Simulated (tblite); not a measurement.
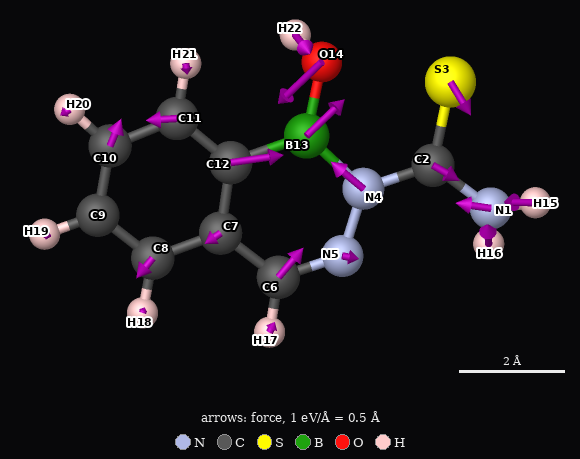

Starting geometry of C8H8BN3OS with the computed forces as purple arrows. The picture is a ball-and-stick view, seen at a tilt.

Computed with tblite 0.8.0, GFN2-xTB geometry optimisation, gas phase. 

**Is this structure relaxed? If not, where do the atoms go?**

It isn't relaxed: the largest force vector, on O14, is 2.77 eV/Å. The final displacements follow the starting forces only in part (cosine between the two patterns 0.40). After 103 geometry steps the energy has fallen by 171.9 kJ/mol. The atom that moves furthest after the best rigid fit is H16 (0.98 Å). Largest moves by element: H 0.98 Å, S 0.40 Å, N 0.38 Å, C 0.23 Å, B 0.20 Å, O 0.11 Å. Near-neighbour distances that change, for instance: S3–O14 2.509 → 2.821 Å, B13–O14 1.451 → 1.336 Å, N4–B13 1.537 → 1.454 Å, N1–C2 1.425 → 1.344 Å. Among the angles between lasting bonds that change: C2–N4–N5 124.6° → 112.4°, N1–C2–N4 124.4° → 115.2°, C2–N4–B13 118.3° → 125.6°. Groups turn about B13–O14 by about 60°, N1–C2 by about 45°. Cost: 1.2 s on 1 thread of Arm Neoverse V1, with other jobs on the host.
